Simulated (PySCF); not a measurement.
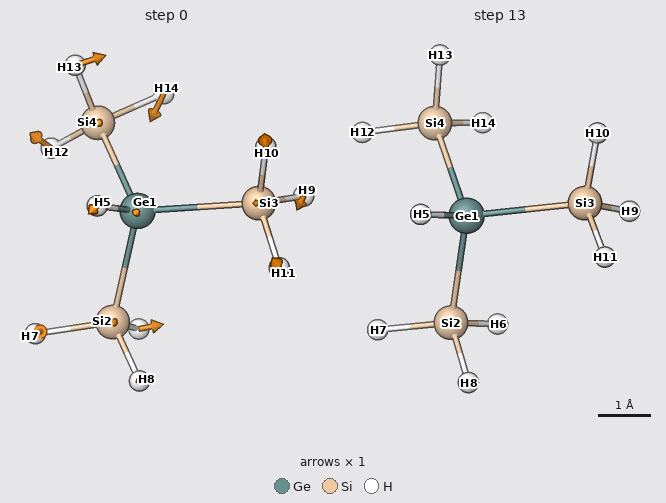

The structure of GeSi3H10 before (left) and after (right) a relaxation, at one scale. The orange arrows give the displacements, at their true length.

The picture is a ball-and-stick view, seen at a tilt.

The start comes from GFN2-xTB. Its atoms were then displaced at random by about 0.03 Å.

Level of theory: PBE0-D3(BJ)/def2-SVP geometry optimisation, gas phase in PySCF 2.14.0, density-fitted response routines. 

What changed between the two?

Over 13 geometry steps the energy falls by 15.8 kcal/mol. H12 moves most after the best rigid fit: 0.76 Å. By element the largest moves are H 0.76 Å, Ge 0.17 Å, Si 0.15 Å. Near-neighbour distances that change, for instance: Si3–H9 1.383 → 1.495 Å, Si4–H12 1.391 → 1.495 Å, Ge1–H5 1.441 → 1.544 Å, Si4–H13 1.397 → 1.495 Å. Among the angles between lasting bonds that change: Si3–Ge1–Si4 116.7° → 109.4°, H13–Si4–H14 102.1° → 108.9°, H12–Si4–H13 115.4° → 108.8°. Among other motions, groups turn about Ge1–Si4 by about 30°.

Timing: a run of the PBE0-D3(BJ)/def2-SVP geometry optimisation behind this (14 atoms in its input) took 1.8 min of wall time on one thread of Intel Xeon 6975P-C, with a peak memory of 0.53 GiB. The host was shared, so the time is rough.
